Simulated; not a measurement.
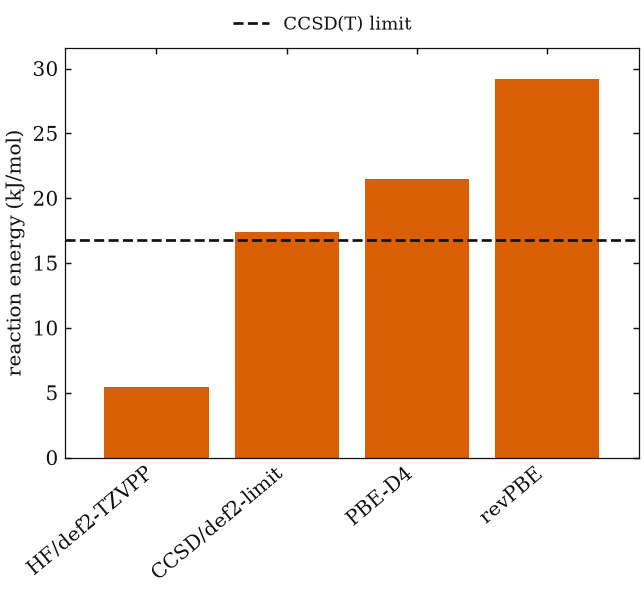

Electronic reaction energy of CH₅FSSi (FC([SiH3])S) + GaH₂OBr ([OH][GaH][Br]) → CH₅BrFGaOSi (FC([SiH3])[O][GaH][Br]) + H₂S (S) (SMILES in brackets) at several levels (functionals in def2-TZVPP unless a basis is named), isolated molecules at PBE0-D4 triple-zeta geometries, minima by their frequencies, no zero-point or thermal terms. The line is frozen-core CCSD(T) at the basis limit (MP2 extrapolated from triple and quadruple zeta, plus CCSD(T) less MP2 in a smaller set). No dispersion term is added to revPBE. The limit lies 8.6 kJ/mol from CCSD(T)/def2-TZVPP, so the line itself is uncertain by a part of that.

Question: What do zero-point energy and temperature add?

Answer: Zero-point change −11.4 kJ/mol; at 298.15 K and 1 bar the CCSD(T) limit plus thermal terms gives an enthalpy of reaction of 9.2 and a free energy of 12.3 kJ/mol (harmonic PBE0-D4 modes, ideal gas).

Question: Give the values.

Answer:
```csv
level,kJ/mol,less CCSD(T) limit
HF/def2-TZVPP,5.4,−11.3
CCSD/def2-limit,17.4,0.6
PBE-D4,21.5,4.7
revPBE,29.2,12.4
CCSD(T) limit,16.8,0.0
```

Caveats: no scalar relativity up to krypton; outer-core shells are correlated without core-valence functions, which makes the correlated values less sure; one conformer of each flexible molecule.
